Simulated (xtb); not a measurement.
# Energy and gradient calculation of BNH3

BNH3, multiplicity 2, computed with GFN-FF (xtb 6.7.1 later snapshot).

A bond length was changed on purpose from its optimised value.

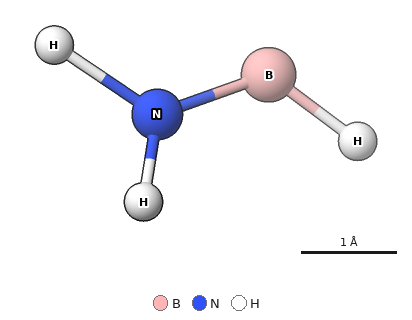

**Figure 1.** The input geometry (ball-and-stick view, seen at a tilt). Bond lengths as drawn: B–H 1.17 Å, B–N 1.37 Å and H–N 1.02 to 1.31 Å.

## Input (mol.xyz)
```
5
start
B      0.67530600    -0.63728100     0.59675200
N     -0.19918400     0.10775900    -0.15381800
H      0.50625600    -1.78260100     0.78055200
H     -1.03714400    -0.25959100    -0.59628800
H     -0.06712000     1.38906000    -0.39998000
```

Command:
```bash
xtb --gfnff --chrg 0 -u 1 --grad -P 1 -- mol.xyz > out.txt
```

## The program's output
```
* xtb version 6.7.1
   ID    Z sym.   atoms
    1    5 B      1
    2    7 N      2
    3    1 H      3-5

           -------------------------------------------------
          |                Calculation Setup                |
           -------------------------------------------------

          program call               : xtb --gfnff --chrg 0 -u 1 --grad -P 1 -- mol.xyz
          coordinate file            : mol.xyz
          omp threads                :                     1

          ==================== Thresholds ====================
          CN  :   150.00000
          rep :   500.00000
          disp:  2500.00000
          HB1 :   250.00000
          HB2 :   450.00000

          Pauling EN used:
          Z : 1  EN :  2.20
          Z : 5  EN :  2.04
          Z : 7  EN :  3.04
          electric field strengths (au): 0.000

           -------------------------------------------------
          |           Force Field Initialization            |
           -------------------------------------------------

          distances ...
          ----------------------------------------
          generating topology and atomic info file ...
          pair mat ...
          computing topology distances matrix with Floyd-Warshall algo ...
          making topology EEQ charges ...
          #fragments for EEQ constrain: 1
          ----------------------------------------
          generating topology and atomic info file ...
          pair mat ...
          computing topology distances matrix with Floyd-Warshall algo ...
          making topology EEQ charges ...
          #fragments for EEQ constrain: 1
          rings ...
          # BATM   4
          # H in HB   3

  atom   neighbors  erfCN metchar sp-hybrid imet pi  qest     coordinates
    1  B       2    1.91   0.03         1    0    1   0.049    1.276143   -1.204287    1.127698
    2  N       3    2.53   0.00         3    0    1  -0.317   -0.376403    0.203635   -0.290674
    3  H       1    0.96   0.01         0    0    0   0.021    0.956685   -3.368628    1.475030
    4  H       1    0.98   0.00         0    0    0   0.124   -1.959918   -0.490556   -1.126821
    5  H       1    0.67   0.11         0    0    0   0.124   -0.126838    2.624943   -0.755853

          #atoms :   5
          #bonds :   4
          #angl  :   4
          #tors  :   3
          #nmol  :   1
          #optfrag :   1
           -------------------------------------------------
          |                   G F N - F F                   |
          |          A general generic force-field          |
          |                  Version 1.0.3                  |
           -------------------------------------------------
          Number of HB bonds (bound hydrogen)     0
          Number of HB bonds (unbound hydrogen)   0
          Number of XB bonds                      0

 E+G (total)                   0 d,  0 h,  0 min,  0.000 sec
 distance/D3 list               ...        0 min,  0.000 sec (  1.434%)
 non bonded repulsion           ...        0 min,  0.000 sec (  4.465%)
 dCN                            ...        0 min,  0.000 sec (  8.129%)
 EEQ energy and q               ...        0 min,  0.000 sec ( 12.823%)
 D3                             ...        0 min,  0.000 sec (  8.949%)
 EEQ gradient                   ...        0 min,  0.000 sec (  3.574%)
 bonds                          ...        0 min,  0.000 sec ( 11.590%)
 bend and torsion               ...        0 min,  0.000 sec ( 12.194%)
 bonded ATM                     ...        0 min,  0.000 sec (  3.245%)
 HB/XB (incl list setup)        ...        0 min,  0.000 sec ( 19.897%)

         :::::::::::::::::::::::::::::::::::::::::::::::::::::
         ::                     SUMMARY                     ::
         :::::::::::::::::::::::::::::::::::::::::::::::::::::
         :: total energy              -0.555906636280 Eh    ::
         :: gradient norm              0.208869340060 Eh/a0 ::
         ::.................................................::
         :: bond energy               -0.568547270454 Eh    ::
         :: angle energy               0.016795951048 Eh    ::
         :: torsion energy             0.000000007088 Eh    ::
         :: repulsion energy           0.017468002455 Eh    ::
         :: electrostat energy        -0.020688011878 Eh    ::
         :: dispersion energy         -0.000933788977 Eh    ::
         :: HB energy                  0.000000000000 Eh    ::
         :: XB energy                  0.000000000000 Eh    ::
         :: bonded atm energy         -0.000001525563 Eh    ::
         :: external energy            0.000000000000 Eh    ::
         :: add. restraining           0.000000000000 Eh    ::
         :: total charge               0.000000000000 e     ::
         :::::::::::::::::::::::::::::::::::::::::::::::::::::

           -------------------------------------------------
          |                Property Printout                |
           -------------------------------------------------

molecular dipole:
                 x           y           z       tot (Debye)
 q only:       -0.022      -0.045      -0.004       0.128

           -------------------------------------------------
          | TOTAL ENERGY               -0.555906636280 Eh   |
          | GRADIENT NORM               0.208869340060 Eh/α |
           -------------------------------------------------
########################################################################
[WARNING] Runtime exception occurred
-1- gfnff_setup: Could not read topology file.
########################################################################

------------------------------------------------------------------------
------------------------------------------------------------------------
 total:
 *  cpu-time:     0 d,  0 h,  0 min,  0.002 sec
 * ratio c/w:     0.999 speedup
 SCF:
 *  cpu-time:     0 d,  0 h,  0 min,  0.000 sec
 * ratio c/w:     0.996 speedup
```

## Standard error
```
normal termination of xtb
```

## Summary

```tsv
quantity	value
outcome	converged
total energy	−0.555907 hartree
dispersion energy	−0.000934 hartree
largest force	8.004 eV/Å
dipole moment	0.13 D
hardware	1 thread of Arm Neoverse V2, 24 GiB of memory available, shared host
peak memory	0.072 GiB
```
